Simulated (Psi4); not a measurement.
**r2SCAN/def2-TZVPD (core potential, sweep point 5) run of CdF2 (SMILES [F][Cd][F])**

What is the vertical electron affinity of CdF2 at r2SCAN/def2-TZVPD (core potential, sweep point 5)? 

Program for the calculation: Psi4 1.11.

4 further runs of the same task are left out: 4 set aside as unsound or not needed.

### Step 1. The structure to begin with

The species is CdF2 (3 atoms), meant as a singlet with charge 0. SMILES: `[F][Cd][F]`. Geometry: relaxed at PBE0-D4/def2-TZVP.

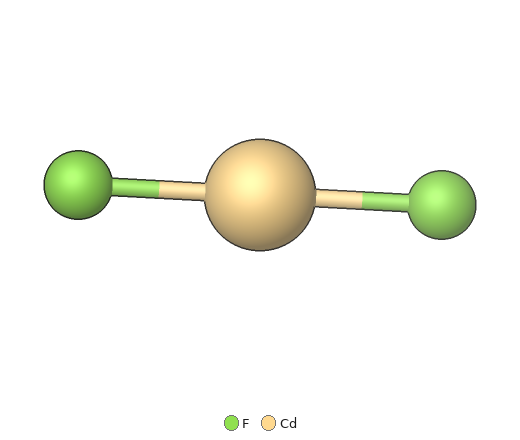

The structure, seen from a chosen angle (fluorine green, cadmium orange).

### Step 2. The energy at r2SCAN/def2-TZVPD (core potential, sweep point 5)

File calc.dat:

```
memory 1600 mb

molecule molecule1 {
  0 1
  F      2.75654350     1.61212536     1.66976200
  Cd    -0.00699199    -0.04062911    -0.00831479
  F     -2.77014953    -1.69376153    -1.68639159
  units bohr
  symmetry c1
}

set basis def2-TZVPD
set reference rks
set puream true
set scf_type pk
set dft_radial_points 75
set dft_spherical_points 302

result, w = energy('r2scan', return_wfn=True)
```

Started as:

```sh
psi4 calc.dat calc.out -n 1
```

calc.out:

```text
[...]
    !!!  WARNING: ECP capability is in beta. Please check occupations closely.  !!!
[...]
  Running in c1 symmetry.
[...]
  Nuclear repulsion =  110.299829782792955
[...]
  Multiplicity = 1
[...]
  Nalpha       = 19
  Nbeta        = 19
[...]
    Number of basis functions: 120
[...]
   @RKS iter   1:  -367.32241548332070   -7.49959e-01   6.74336e-03 ADIIS/DIIS
[...]
   @RKS iter   9:  -367.55086081775210   -1.30791e-07   2.64317e-07 DIIS
[...]
    Orbital Energies [Eh]
    ---------------------
    Doubly Occupied:
       1A    -24.438643     2A    -24.438635     3A     -4.163222
       4A     -2.677951     5A     -2.677951     6A     -2.672219
       7A     -1.076173     8A     -1.066784     9A     -0.544367
      10A     -0.530761    11A     -0.530761    12A     -0.528309
      13A     -0.528309    14A     -0.364102    15A     -0.356448
      16A     -0.337941    17A     -0.337941    18A     -0.317817
      19A     -0.317817
[...]
  @RKS Final Energy:  -367.55086081775210
   => Energetics <=
    Nuclear Repulsion Energy =            110.2998297827929548
    One-Electron Energy =                -796.6536391802840171
    Two-Electron Energy =                 355.2252670360961702
    DFT Exchange-Correlation Energy =     -36.4223184563571962
    Empirical Dispersion Energy =           0.0000000000000000
    VV10 Nonlocal Energy =                  0.0000000000000000
    Total Energy =                       -367.5508608177520955
[...]
 Multipole Moments:
 ------------------------------------------------------------------------------------
     Multipole            Electronic (a.u.)      Nuclear  (a.u.)        Total (a.u.)
 ------------------------------------------------------------------------------------
 L = 1.  Multiply by 2.5417464519 to convert [e a0] to [Debye]
 Dipole X            :          0.0024488           -0.0022016            0.0002472
 Dipole Y            :          0.0002847           -0.0002559            0.0000287
 Dipole Z            :         -0.0005935            0.0004910           -0.0001024
 Magnitude           :                                                    0.0002691
[...]
```

Wall time 21 s (1 thread of AMD EPYC 7R43 (Zen 3), shared host); peak memory 0.7 GiB.

### Step 3. The doublet anion, same level

File calc.inp:

```
memory 1600 mb

molecule {
  -1 2
  F      2.75654350     1.61212536     1.66976200
  Cd    -0.00699199    -0.04062911    -0.00831479
  F     -2.77014953    -1.69376153    -1.68639159
  units bohr
  symmetry c1
}

set {
  basis                def2-TZVPD
  reference            uks
  puream               true
  scf_type             pk
  dft_radial_points    75
  dft_spherical_points 302
  maxiter              150
}

e_tot, wfn = energy('r2scan', return_wfn=True)
```

Started as:

```sh
psi4 -n 1 calc.inp calc.out
```

calc.out:

```text
[...]
    !!!  WARNING: ECP capability is in beta. Please check occupations closely.  !!!
[...]
  Running in c1 symmetry.
[...]
  Nuclear repulsion =  110.299829782792955
[...]
  Multiplicity = 2
[...]
  Nalpha       = 20
  Nbeta        = 19
[...]
    Number of basis functions: 120
[...]
   @UKS iter   1:  -367.27160524898545   -6.99148e-01   7.54983e-03 ADIIS/DIIS
[...]
   @UKS iter  10:  -367.57210007079982   -4.19808e-08   3.04168e-07 DIIS
[...]
   @S^2 Observed:                7.518046680E-01
[...]
    Orbital Energies [Eh]
    ---------------------
    Alpha Occupied:
       1A    -24.212009     2A    -24.212002     3A     -3.904243
       4A     -2.419256     5A     -2.419256     6A     -2.413905
       7A     -0.856878     8A     -0.848509     9A     -0.301771
      10A     -0.278669    11A     -0.278669    12A     -0.272830
      13A     -0.272830    14A     -0.150818    15A     -0.135421
      16A     -0.123050    17A     -0.123050    18A     -0.099678
      19A     -0.099678    20A      0.066704
    Alpha Virtual:
      21A      0.128275    22A      0.128276    23A      0.176312
      24A      0.211716    25A      0.266187    26A      0.266187
[...]
  @UKS Final Energy:  -367.57210007079982
   => Energetics <=
    Nuclear Repulsion Energy =            110.2998297827929548
    One-Electron Energy =                -805.7177207025863481
    Two-Electron Energy =                 364.4835389942586517
    DFT Exchange-Correlation Energy =     -36.6377481452650500
    Empirical Dispersion Energy =           0.0000000000000000
    VV10 Nonlocal Energy =                  0.0000000000000000
    Total Energy =                       -367.5721000707998201
[...]
 Multipole Moments:
 ------------------------------------------------------------------------------------
     Multipole            Electronic (a.u.)      Nuclear  (a.u.)        Total (a.u.)
 ------------------------------------------------------------------------------------
 L = 1.  Multiply by 2.5417464519 to convert [e a0] to [Debye]
 Dipole X            :          0.0019218           -0.0022016           -0.0002798
 Dipole Y            :          0.0002234           -0.0002559           -0.0000325
 Dipole Z            :         -0.0006083            0.0004910           -0.0001172
 Magnitude           :                                                    0.0003051
[...]
```

Run time: 29 s. Hardware: 1 thread of AMD EPYC 7R43 (Zen 3), shared host; peak memory 0.69 GiB.

### Step 4. Outcome

At r2SCAN/def2-TZVPD (core potential, sweep point 5):

| quantity | value |
| --- | --- |
| singlet CdF2: total energy | -367.55086 Eh |
| singlet CdF2: dipole moment | 0.00 D |
| singlet CdF2: HOMO energy | -8.65 eV |
| singlet CdF2: LUMO energy | -3.15 eV |
| singlet CdF2: HOMO–LUMO gap | 5.50 eV |
| doublet anion: total energy | -367.57210 Eh |
| doublet anion: HOMO energy (highest over α and β) | 1.82 eV |
| doublet anion: LUMO energy (lowest over α and β) | 2.69 eV |
| doublet anion: ⟨S²⟩ | 0.752 |
| vertical electron affinity (to the doublet anion) | 0.578 eV |

What this shows: At fixed nuclei the extra electron is bound by 0.58 eV (55.8 kJ/mol). The HOMO (doublet anion) lies at positive energy, 1.82 eV, as semi-local functionals often give for anions; only total energies tell whether the electron is bound.
